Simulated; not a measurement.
# Phonons of SnCl

A single layer of SnCl with a hexagonal cell, 5.4 Å from its lowest to its highest nuclei, a = 4.831 Å in the plane. The phonons were computed with PBEsol by density-functional perturbation theory on 3 × 3 × 1 wavevectors (a plane-wave cutoff of 420 eV and 12 × 12 × 1 k-points). The density of states is smoothed a little.

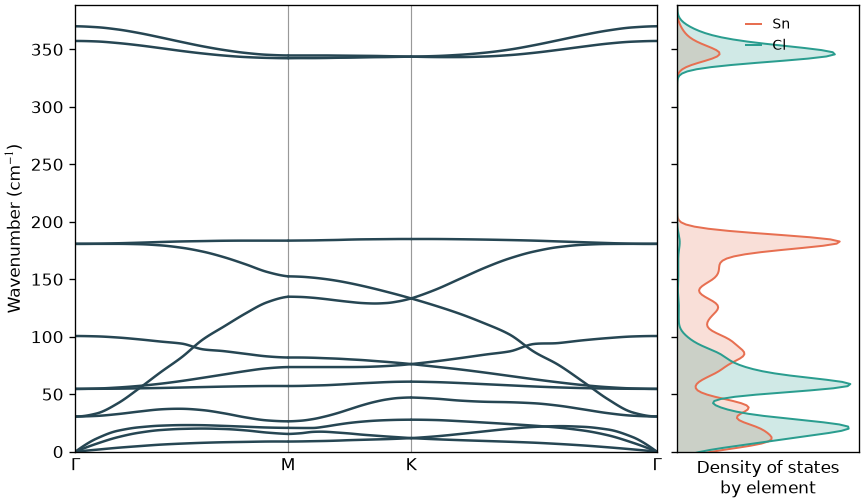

The primitive cell holds four atoms, which makes 12 branches: three acoustic ones and nine optical ones. Between 185 and 342 cm⁻¹ there are no modes; this gap parts the lower 10 branches from the upper 2. Under the gap Sn carries about 55 % of the kinetic energy, over it Cl carries about 80 %. The density of states peaks near 20.0 cm⁻¹; half of all modes lie below 73.0 cm⁻¹. At 300 K the thermal energy kT corresponds to 209 cm⁻¹; the harmonic heat capacity then reaches 95 % of the classical 3R per mole of atoms. The zero-point energy comes to 22.4 meV per atom.

The run (DFPT phonons, PBEsol, SnCl, 4 atoms, k-mesh 12×12×1, cutoff 420 eV, q-mesh 3×3×1) took 17 min on 4 threads of Arm Neoverse V1, shared host.
